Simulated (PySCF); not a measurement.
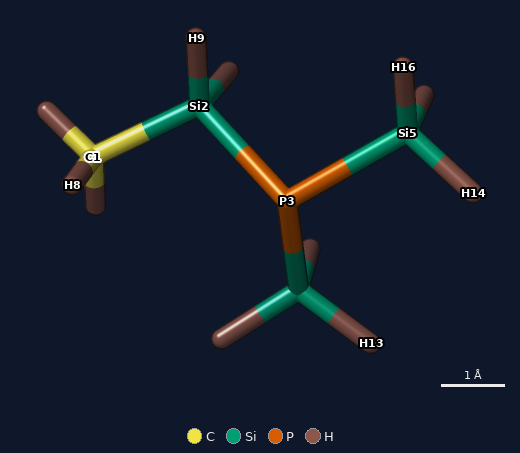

Figure 1. The structure (stick view, seen at a tilt; atoms are numbered from 1 in the order of the input). Bond lengths as drawn: C–H 1.09 Å, C–Si 1.90 Å, H–Si 1.46 to 1.47 Å and P–Si 2.22 to 2.23 Å.

**CH$_{11}$PSi$_{3}$: spin–spin coupling calculation**

CH$_{11}$PSi$_{3}$, computed with PBE0/pcSseg-1 indirect spin-spin coupling, non-relativistic, gas phase (PySCF 2.14.0).

The run did not end well. The geometry comes from this level: GFN2-xTB.

Input file:
```
{"job": {"kind": "j", "xc": "PBE0", "basis": "pcSseg-1", "scf": {"guess": "1e", "diis": false, "max_cycle": 98}}, "charge": 0, "multiplicity": 1}
C     -2.540343    -0.745673     0.398005
Si    -1.289227     0.605127    -0.057938
P      0.554002     0.295793     1.163397
Si     1.337947    -1.618089     0.348504
Si     1.927684     1.792632     0.266316
H     -3.490734    -0.578406    -0.099015
H     -2.180379    -1.730096     0.111006
H     -2.719802    -0.760159     1.469464
H     -1.788300     1.940818     0.282403
H     -1.010487     0.563642    -1.502412
H      1.307520    -1.674240    -1.116539
H      0.494442    -2.684542     0.886219
H      2.715872    -1.759874     0.812303
H      3.251154     1.547788     0.835231
H      2.000180     1.707217    -1.194813
H      1.422872     3.107007     0.653940
```

The first line tells a small driver script what to run in PySCF; the rest is the geometry in Å.

Hardware: 1 CPU thread, shared host.

Command:
```bash
OMP_NUM_THREADS=1 python <driver script> task.json out
```

What the program printed:
```
final grid: 118008 points
cycle   1  E = -709.4419400338  dE =  3.389e+02  |g| = 3.013e+01  |ddm| = 1.431e+02
cycle   2  E = -1056.7343079699  dE = -3.473e+02  |g| = 3.482e+01  |ddm| = 1.434e+02
cycle   3  E = -573.3251706680  dE =  4.834e+02  |g| = 2.316e+01  |ddm| = 9.920e+01
cycle   4  E = -921.6375341734  dE = -3.483e+02  |g| = 3.565e+01  |ddm| = 1.011e+02
cycle   5  E = -573.5708246184  dE =  3.481e+02  |g| = 3.014e+01  |ddm| = 5.721e+01
cycle   6  E = -928.4767341571  dE = -3.549e+02  |g| = 3.522e+01  |ddm| = 5.776e+01
cycle   7  E = -574.8395424801  dE =  3.536e+02  |g| = 3.035e+01  |ddm| = 5.707e+01
cycle   8  E = -928.7385205539  dE = -3.539e+02  |g| = 3.520e+01  |ddm| = 5.697e+01
cycle   9  E = -575.0473374962  dE =  3.537e+02  |g| = 3.036e+01  |ddm| = 5.693e+01
cycle  10  E = -928.7650224072  dE = -3.537e+02  |g| = 3.520e+01  |ddm| = 5.692e+01
[... 78 cycles left out ...]
cycle  89  E = -575.0725056453  dE =  3.537e+02  |g| = 3.037e+01  |ddm| = 5.692e+01
cycle  90  E = -928.7681035576  dE = -3.537e+02  |g| = 3.520e+01  |ddm| = 5.692e+01
cycle  91  E = -575.0725056453  dE =  3.537e+02  |g| = 3.037e+01  |ddm| = 5.692e+01
cycle  92  E = -928.7681035576  dE = -3.537e+02  |g| = 3.520e+01  |ddm| = 5.692e+01
cycle  93  E = -575.0725056453  dE =  3.537e+02  |g| = 3.037e+01  |ddm| = 5.692e+01
cycle  94  E = -928.7681035576  dE = -3.537e+02  |g| = 3.520e+01  |ddm| = 5.692e+01
cycle  95  E = -575.0725056453  dE =  3.537e+02  |g| = 3.037e+01  |ddm| = 5.692e+01
cycle  96  E = -928.7681035576  dE = -3.537e+02  |g| = 3.520e+01  |ddm| = 5.692e+01
cycle  97  E = -575.0725056453  dE =  3.537e+02  |g| = 3.037e+01  |ddm| = 5.692e+01
cycle  98  E = -928.7681035576  dE = -3.537e+02  |g| = 3.520e+01  |ddm| = 5.692e+01
SCF not converged, last energy = -928.7681035576
```

What the run reported:

```tsv
quantity	value
outcome	not converged
total energy	−928.768104 hartree
HOMO	−161.16 eV
LUMO	−159.28 eV
dipole moment	382.30 D
wall time	2.5 min
peak memory	0.69 GiB
```

Some settings of this run were drawn to be unusual or wrong. The run did not converge. At least one of its steps failed, so the values that rest on that step are not results.

Hardware used: one thread of Arm Neoverse N1. The machine was shared with other jobs.
